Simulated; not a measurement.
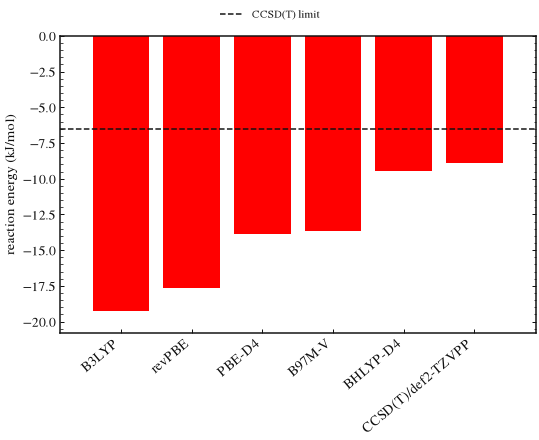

Electronic reaction energy of HfH₃O₃Cl ([OH][Hf]([OH])([OH])[Cl]) + HF (F) → HfH₃O₃F ([OH][Hf]([OH])([OH])[F]) + HCl (Cl) (SMILES in brackets) at several levels (functionals in def2-TZVPP unless a basis is named), isolated molecules at PBE0-D4 triple-zeta geometries, minima by their frequencies, no zero-point or thermal terms. The line is frozen-core CCSD(T) at the basis limit (MP2 extrapolated from triple and quadruple zeta, plus CCSD(T) less MP2 in a smaller set). No dispersion term is added to B3LYP and revPBE. The distance of CCSD(T)/def2-TZVPP to the limit includes basis error. Core potentials past Kr.

Which level comes closest to the line (CCSD(T) limit), and which misses most?

Closest CCSD(T)/def2-TZVPP (−8.9 kJ/mol), against −6.5 kJ/mol; farthest B3LYP (−19.2 kJ/mol).

Give the values.

```
             level  kJ/mol  less CCSD(T) limit
             B3LYP   −19.2               −12.7
            revPBE   −17.7               −11.2
            PBE-D4   −13.9                −7.4
            B97M-V   −13.7                −7.2
          BHLYP-D4    −9.5                −3.0
CCSD(T)/def2-TZVPP    −8.9                −2.4
     CCSD(T) limit    −6.5                 0.0
```

Note: outer-core shells are correlated without core-valence functions, which makes the correlated values less sure; spin-orbit coupling is left out, and with Hf it can shift these values.
